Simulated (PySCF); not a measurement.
## Core-level calculation of C3H7BO2

System: C3H7BO2, SMILES BC1OCCO1.
Method: delta-SCF UKS SCAN, def2-TZVP on the ionised atom, pcseg-1 elsewhere, spin-free X2C (PySCF 2.14.0).

Figures and captions count atoms from 1; the log counts them from 0 in places.

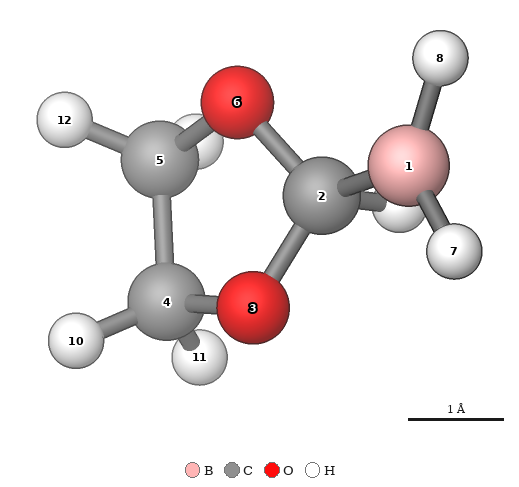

Fig. 1: The structure (ball-and-stick view, seen at a tilt; atoms are numbered from 1 in the order of the input). Bond lengths as drawn: B–C 1.56 Å, B–H 1.20 Å, C–C 1.55 Å, C–H 1.10 to 1.14 Å and C–O 1.40 to 1.41 Å.

## The input
```
{"job": {"kind": "xps", "basis": "def2-TZVP"}, "charge": 0, "multiplicity": 1}
B      2.058084    -0.393709     1.242333
C      0.731596    -0.241203     0.444782
O     -0.435337    -0.734194     1.033365
C     -1.502864    -0.261992     0.245607
C     -0.895848     0.924584    -0.538876
O      0.413912     1.028358    -0.038385
H      2.183456    -1.326794     1.993973
H      2.985541     0.325550     0.970243
H      1.014964    -0.912700    -0.435857
H     -2.328027     0.031955     0.911555
H     -1.871048    -1.048095    -0.439510
H     -1.415879     1.878282    -0.367472
H     -0.889679     0.720608    -1.626593
```

The first line tells a small driver script what to run in PySCF; the rest is the geometry in Å.

Machine: 1 CPU thread, shared host.

Command:
```bash
OMP_NUM_THREADS=1 python <driver script> task.json out
```

## The program's output
```
ground state, core basis on atom 0 (B), 136 functions
  cycle   1  E = -293.65579377  |g| = 6.40e-01
  cycle   2  E = -293.51465488  |g| = 1.07e+00
  cycle   3  E = -293.73441719  |g| = 9.53e-02
  cycle   4  E = -293.73623795  |g| = 2.77e-02
  cycle   5  E = -293.73642345  |g| = 1.02e-02
  cycle   6  E = -293.73644703  |g| = 2.20e-03
  cycle   7  E = -293.73644836  |g| = 6.03e-04
  cycle   8  E = -293.73644844  |g| = 3.50e-04
  E(ground) = -293.75131696 Eh
hole in B 1s of atom 0
  cycle   1  E = -286.11352881  |g| = 1.12e+00
  cycle   2  E = -284.43827495  |g| = 1.75e+00
[... 13 cycles left out ...]
  E(ion) = -286.53549659 Eh   <S^2> = 1.3208   hole on atom = 1.000   binding energy = 196.352 eV
ground state, core basis on atom 1 (C), 136 functions
[... 6 cycles left out ...]
  E(ground) = -293.76329230 Eh
hole in C 1s of atom 1
[... 11 cycles left out ...]
  E(ion) = -282.97636135 Eh   <S^2> = 0.7721   hole on atom = 1.000   binding energy = 293.527 eV
ground state, core basis on atom 2 (O), 136 functions
[... 6 cycles left out ...]
  E(ground) = -293.78241066 Eh
hole in O 1s of atom 2
[... 9 cycles left out ...]
  E(ion) = -273.96455718 Eh   <S^2> = 0.7618   hole on atom = 1.000   binding energy = 539.271 eV
ground state, core basis on atom 3 (C), 136 functions
[... 6 cycles left out ...]
  E(ground) = -293.76177966 Eh
hole in C 1s of atom 3
[... 1 cycle left out ...]
  cycle   2  E = -280.89363143  |g| = 2.17e+00
  cycle   3  E = -282.86169315  |g| = 5.34e-01
  cycle   4  E = -282.93826252  |g| = 3.75e-01
  cycle   5  E = -282.98791195  |g| = 1.00e-01
  cycle   6  E = -282.99142411  |g| = 3.17e-02
  cycle   7  E = -282.99191949  |g| = 7.81e-03
  cycle   8  E = -282.99195813  |g| = 3.25e-03
  cycle   9  E = -282.99197183  |g| = 1.41e-03
  cycle  10  E = -282.99197450  |g| = 5.75e-04
  cycle  11  E = -282.99197540  |g| = 2.98e-04
  E(ion) = -283.00399958 Eh   <S^2> = 0.7722   hole on atom = 1.000   binding energy = 292.734 eV
```

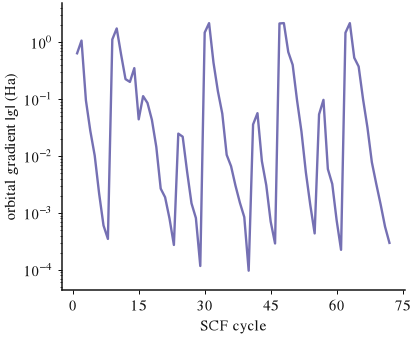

Fig. 2: Convergence of the self-consistent field: orbital gradient |g| against the SCF cycle. All cycles printed in the log are drawn one after another.

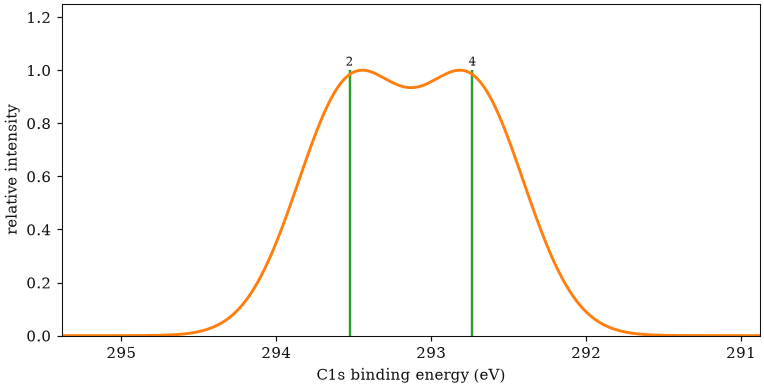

Fig. 3: C1s binding energies by ΔSCF of the atoms computed, labelled by atom number, with a Gaussian envelope of 0.8 eV full width. They run from 292.73 eV (atom 4) to 293.53 eV (atom 2).

## Results in brief

```json
{"quantity": "outcome", "value": "converged"}
{"quantity": "wall time", "value": "47 s"}
{"quantity": "peak memory", "value": "0.5 GiB"}
```

## Remarks

The core-hole state is spin-contaminated.

Hardware: one thread of Arm Neoverse N1. The machine was shared with other jobs.
